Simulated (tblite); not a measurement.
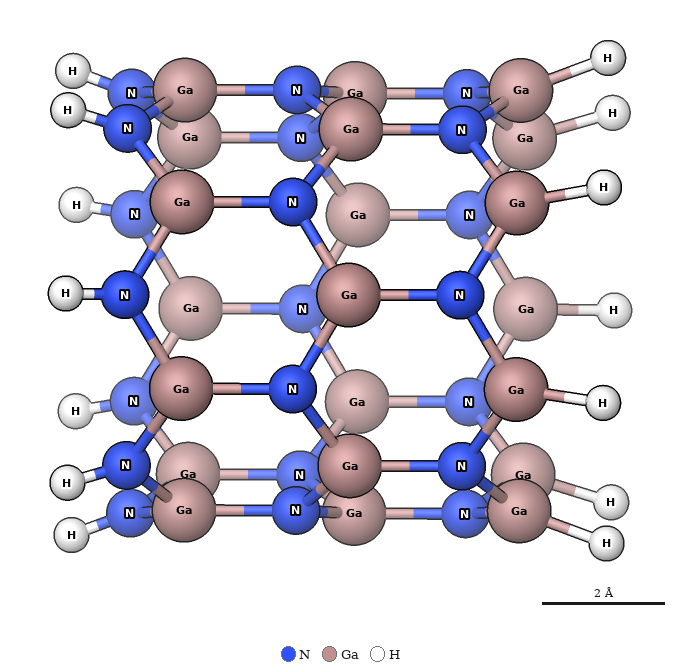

The starting structure (ball-and-stick view, seen on its broad side). Sticks mark near contacts.

**Ga₂₁N₂₁H₁₄: geometry relaxation**

- system: Ga₂₁N₂₁H₁₄ ((7,0) GaN nanotube piece)
- method: GFN2-xTB geometry optimisation, gas phase (tblite 0.8.0)

### The input
```
{"job": {"kind": "relax", "xc": "GFN2-xTB", "basis": "xTB"}, "charge": 0, "multiplicity": 1}
N      3.214300     1.543800    -0.522600
Ga     3.206200     1.548200    -2.373900
N      2.226200     2.782700    -3.289000
N      0.791900     3.477200    -0.527200
Ga     0.791600     3.471600    -2.363600
N     -0.795900     3.472300    -3.292600
N     -2.220900     2.786700    -0.524300
Ga    -2.217600     2.787700    -2.365500
N     -3.206700     1.543500    -3.290400
N     -3.564900    -0.000800    -0.519400
Ga    -3.564200    -0.001200    -2.369100
N     -3.211900    -1.547600    -3.290000
N     -2.224400    -2.784300    -0.516000
Ga    -2.218800    -2.785600    -2.369700
N     -0.794800    -3.467700    -3.289800
N      0.790700    -3.472200    -0.514700
Ga     0.793000    -3.470900    -2.366100
N      2.219900    -2.788400    -3.291000
N      3.208800    -1.543800    -0.518500
Ga     3.212200    -1.544700    -2.364300
N      3.559800     0.003800    -3.288500
Ga     3.561200     0.001500     0.401800
Ga     3.212800     1.550200     3.177600
N      2.216800     2.780700     2.246500
Ga     2.221500     2.787600     0.402900
Ga     0.786500     3.471900     3.173500
N     -0.791900     3.475100     2.247300
Ga    -0.793200     3.473400     0.403200
Ga    -2.220400     2.785400     3.169000
N     -3.208300     1.546000     2.251400
Ga    -3.205800     1.546200     0.400900
Ga    -3.564000     0.001300     3.171200
N     -3.210400    -1.545500     2.246100
Ga    -3.207300    -1.546900     0.405700
Ga    -2.219800    -2.783200     3.167700
N     -0.792100    -3.470600     2.245100
Ga    -0.793400    -3.472700     0.397900
Ga     0.793500    -3.470300     3.168400
N      2.222100    -2.788900     2.247900
Ga     2.216200    -2.781600     0.403200
Ga     3.209300    -1.547900     3.174800
N      3.568000    -0.005600     2.251700
H      2.457300     3.076300    -4.265100
H     -0.872700     3.834300    -4.263300
H     -3.547600     1.708300    -4.259100
H     -3.545800    -1.705000    -4.264900
H     -0.872900    -3.834700    -4.262100
H      2.452100    -3.072700    -4.259200
H      3.935000     0.000400    -4.261300
H      3.709800     1.786300     4.620800
H      0.914900     4.005000     4.621900
H     -2.559400     3.218900     4.618500
H     -4.115900    -0.000400     4.618900
H     -2.569400    -3.219200     4.615800
H      0.916500    -4.013200     4.620300
H      3.707400    -1.782600     4.619400
```

The first line tells a small driver script what to run in tblite; the rest is the geometry in Å.

Machine: 8 CPU threads, shared host.

Run as:
```bash
OMP_NUM_THREADS=8 python <driver script> task.json out
```

### The program's output
```
step      E/eV     max force
  0   -2556.99271    1.345
  1   -2557.20697    0.541
  2   -2557.34614    0.689
  3   -2557.71743    0.967
  4   -2557.90487    0.709
  5   -2558.01026    0.463
  6   -2558.08476    0.350
  7   -2558.12468    0.329
  8   -2558.17351    0.467
  9   -2558.23926    0.485
 10   -2558.29518    0.284
 11   -2558.33156    0.206
 12   -2558.35344    0.170
 13   -2558.36705    0.176
 14   -2558.37472    0.104
 15   -2558.37875    0.071
 16   -2558.38145    0.083
 17   -2558.38450    0.124
 18   -2558.38869    0.133
 19   -2558.39442    0.130
 20   -2558.39997    0.112
 21   -2558.40316    0.061
 22   -2558.40441    0.045
 23   -2558.40522    0.044
 24   -2558.40646    0.055
 25   -2558.40849    0.074
 26   -2558.41102    0.078
 27   -2558.41313    0.061
 28   -2558.41452    0.055
 29   -2558.41553    0.046
 30   -2558.41654    0.045
 31   -2558.41758    0.048
 32   -2558.41855    0.053
 33   -2558.41948    0.071
 34   -2558.42051    0.072
 35   -2558.42161    0.062
 36   -2558.42266    0.054
 37   -2558.42363    0.051
 38   -2558.42455    0.059
 39   -2558.42537    0.054
 40   -2558.42590    0.027
 41   -2558.42615    0.024
 42   -2558.42625    0.014
```

### Trajectory as extended XYZ (Å, eV, eV/Å), 2 of the 24 frames kept, from step=0 to step=42
```
56
Properties=species:S:1:pos:R:3:forces:R:3 step=0 energy=-2556.99271
N     3.2143    1.5438   -0.5226    0.4310   0.3410  -0.1030
Ga    3.2062    1.5482   -2.3739   -0.1160  -0.1490   0.1780
N     2.2262    2.7827   -3.2890    0.3760   0.7900  -1.0210
N     0.7919    3.4772   -0.5272    0.1360   0.5100   0.0980
Ga    0.7916    3.4716   -2.3636   -0.0380  -0.2280  -0.1960
N    -0.7959    3.4723   -3.2926   -0.0550   0.7680  -0.7900
N    -2.2209    2.7867   -0.5243   -0.3220   0.4380   0.0040
Ga   -2.2176    2.7877   -2.3655    0.0480  -0.2300  -0.0870
N    -3.2067    1.5435   -3.2904   -0.6740   0.3770  -0.8150
N    -3.5649   -0.0008   -0.5194   -0.5370   0.0000  -0.0900
Ga   -3.5642   -0.0012   -2.3691    0.2140   0.0030   0.0480
N    -3.2119   -1.5476   -3.2900   -0.7260  -0.3470  -0.9050
N    -2.2244   -2.7843   -0.5160   -0.3190  -0.4680  -0.2190
Ga   -2.2188   -2.7856   -2.3697    0.0410   0.2080   0.1160
N    -0.7948   -3.4677   -3.2898   -0.0750  -0.8210  -0.9240
N     0.7907   -3.4722   -0.5147    0.1540  -0.5500  -0.2220
Ga    0.7930   -3.4709   -2.3661   -0.0730   0.1970   0.0430
N     2.2199   -2.7884   -3.2910    0.5180  -0.4960  -0.6630
N     3.2088   -1.5438   -0.5185    0.4790  -0.2720  -0.0920
Ga    3.2122   -1.5447   -2.3643   -0.2320   0.0630  -0.0540
N     3.5598    0.0038   -3.2885    0.8180  -0.0900  -0.9430
Ga    3.5612    0.0015    0.4018   -0.4320  -0.0130   0.0800
Ga    3.2128    1.5502    3.1776    0.0120  -0.1080  -0.4610
N     2.2168    2.7807    2.2465    0.2300   0.3350   0.3440
Ga    2.2215    2.7876    0.4029   -0.2650  -0.3930  -0.0950
Ga    0.7865    3.4719    3.1735    0.1090  -0.0060  -0.3390
N    -0.7919    3.4751    2.2473   -0.1430   0.4130   0.2570
Ga   -0.7932    3.4734    0.4032    0.1230  -0.4330  -0.0580
Ga   -2.2204    2.7854    3.1690   -0.0040   0.0360  -0.2860
N    -3.2083    1.5460    2.2514   -0.3860   0.1870   0.1880
Ga   -3.2058    1.5462    0.4009    0.3810  -0.2270   0.0330
Ga   -3.5640    0.0013    3.1712   -0.0150  -0.0490  -0.3270
N    -3.2104   -1.5455    2.2461   -0.3900  -0.1480   0.3440
Ga   -3.2073   -1.5469    0.4057    0.3600   0.2630  -0.0580
Ga   -2.2198   -2.7832    3.1677   -0.0200  -0.0320  -0.2860
N    -0.7921   -3.4706    2.2451   -0.0860  -0.4120   0.2610
Ga   -0.7934   -3.4727    0.3979    0.0510   0.4310   0.0900
Ga    0.7935   -3.4703    3.1684   -0.0350  -0.0600  -0.2550
N     2.2221   -2.7889    2.2479    0.3150  -0.2930   0.2780
Ga    2.2162   -2.7816    0.4032   -0.2280   0.3680   0.0150
Ga    3.2093   -1.5479    3.1748   -0.0050  -0.0210  -0.3710
N     3.5680   -0.0056    2.2517    0.3970   0.1370   0.2810
H     2.4573    3.0763   -4.2651   -0.2870  -0.3490   1.0000
H    -0.8727    3.8343   -4.2633    0.0720  -0.3740   0.8230
H    -3.5476    1.7083   -4.2591    0.3600  -0.1690   0.8540
H    -3.5458   -1.7050   -4.2649    0.3810   0.1720   0.9240
H    -0.8729   -3.8347   -4.2621    0.0810   0.4100   0.9110
H     2.4521   -3.0727   -4.2592   -0.2200   0.2590   0.7200
H     3.9350    0.0004   -4.2613   -0.4240   0.0010   0.9250
H     3.7098    1.7863    4.6208   -0.0020   0.0070   0.1660
H     0.9149    4.0050    4.6219   -0.0090  -0.0160   0.1270
H    -2.5594    3.2189    4.6185    0.0120  -0.0170   0.1120
H    -4.1159   -0.0004    4.6189    0.0170   0.0000   0.1200
H    -2.5694   -3.2192    4.6158    0.0190   0.0220   0.0960
H     0.9165   -4.0132    4.6203   -0.0100   0.0380   0.0710
H     3.7074   -1.7826    4.6194   -0.0100  -0.0040   0.1520
56
Properties=species:S:1:pos:R:3:forces:R:3 step=42 energy=-2558.42625
N     3.3688    1.6223   -0.5001   -0.0020  -0.0010  -0.0010
Ga    3.2021    1.5419   -2.3481   -0.0040  -0.0070   0.0110
N     2.3526    2.9482   -3.2288   -0.0050   0.0080  -0.0040
N     0.8321    3.6448   -0.5006    0.0020  -0.0020   0.0040
Ga    0.7915    3.4629   -2.3479   -0.0010  -0.0070   0.0010
N    -0.8379    3.6747   -3.2298    0.0030   0.0030  -0.0040
N    -2.3288    2.9220   -0.5009   -0.0030  -0.0040  -0.0010
Ga   -2.2141    2.7770   -2.3486    0.0000  -0.0090   0.0030
N    -3.3981    1.6372   -3.2310    0.0010  -0.0040   0.0000
N    -3.7388    0.0003   -0.5001    0.0040   0.0020  -0.0060
Ga   -3.5530    0.0009   -2.3485    0.0070  -0.0010   0.0090
N    -3.3974   -1.6360   -3.2290   -0.0030   0.0050  -0.0020
N    -2.3309   -2.9218   -0.4999    0.0030  -0.0010  -0.0050
Ga   -2.2146   -2.7772   -2.3479   -0.0030   0.0110   0.0090
N    -0.8392   -3.6752   -3.2299    0.0020  -0.0040  -0.0040
N     0.8313   -3.6424   -0.5000   -0.0020   0.0000  -0.0040
Ga    0.7899   -3.4623   -2.3478   -0.0010   0.0070   0.0070
N     2.3501   -2.9473   -3.2291    0.0080   0.0050  -0.0020
N     3.3683   -1.6216   -0.4999   -0.0010   0.0040  -0.0060
Ga    3.2013   -1.5406   -2.3481   -0.0070   0.0040   0.0060
N     3.7723    0.0010   -3.2300    0.0000  -0.0090  -0.0010
Ga    3.5431    0.0005    0.3903    0.0010  -0.0030  -0.0010
Ga    3.2939    1.5848    3.0961   -0.0040  -0.0020  -0.0060
N     2.3186    2.9080    2.2421   -0.0010  -0.0050   0.0100
Ga    2.2071    2.7675    0.3900    0.0010   0.0010  -0.0030
Ga    0.8108    3.5615    3.0962    0.0060  -0.0040  -0.0010
N    -0.8304    3.6367    2.2416    0.0010   0.0000   0.0050
Ga   -0.7876    3.4541    0.3901    0.0000   0.0020  -0.0050
Ga   -2.2776    2.8585    3.0956    0.0020  -0.0010  -0.0020
N    -3.3517    1.6155    2.2421   -0.0010  -0.0070  -0.0030
Ga   -3.1889    1.5363    0.3897   -0.0020   0.0000   0.0000
Ga   -3.6547    0.0001    3.0955    0.0030   0.0010  -0.0030
N    -3.3593   -1.6167    2.2418    0.0030  -0.0010   0.0080
Ga   -3.1915   -1.5364    0.3903   -0.0040   0.0040  -0.0070
Ga   -2.2804   -2.8570    3.0953    0.0010   0.0020   0.0000
N    -0.8289   -3.6288    2.2424   -0.0020   0.0030   0.0020
Ga   -0.7881   -3.4506    0.3904   -0.0010  -0.0020  -0.0010
Ga    0.8131   -3.5610    3.0958   -0.0050   0.0010  -0.0010
N     2.3211   -2.9094    2.2418    0.0010   0.0000   0.0060
Ga    2.2072   -2.7672    0.3903    0.0050   0.0030  -0.0070
Ga    3.2933   -1.5851    3.0959   -0.0010   0.0050  -0.0050
N     3.7290   -0.0006    2.2423   -0.0030   0.0080   0.0020
H     2.2769    2.8537   -4.2410    0.0010   0.0010   0.0000
H    -0.8106    3.5559   -4.2419    0.0000   0.0010   0.0010
H    -3.2861    1.5824   -4.2429   -0.0010   0.0020   0.0070
H    -3.2898   -1.5832   -4.2414    0.0010  -0.0030   0.0030
H    -0.8118   -3.5538   -4.2417    0.0000  -0.0020   0.0010
H     2.2753   -2.8523   -4.2413   -0.0010  -0.0020   0.0020
H     3.6485    0.0008   -4.2420    0.0020   0.0010   0.0040
H     3.6939    1.7781    4.5931    0.0030   0.0020  -0.0050
H     0.9098    3.9881    4.5950    0.0000   0.0040  -0.0040
H    -2.5543    3.2024    4.5928   -0.0020   0.0050   0.0010
H    -4.0977    0.0018    4.5926   -0.0040  -0.0010  -0.0030
H    -2.5572   -3.2049    4.5923   -0.0020  -0.0020  -0.0050
H     0.9117   -3.9942    4.5923    0.0020  -0.0040  -0.0010
H     3.6908   -1.7765    4.5930    0.0040  -0.0040   0.0020
```

### Key numbers

```csv
quantity,value
outcome,converged
total energy,−2558.4262 eV
HOMO,−11.06 eV
LUMO,−9.40 eV
point group,C7v
dipole moment,3.42 D
wall time,18 s (CPU time 23 s)
peak memory,0.16 GiB
```

Hardware: 8 threads of Intel Xeon 6975P-C. The machine was shared with other jobs.
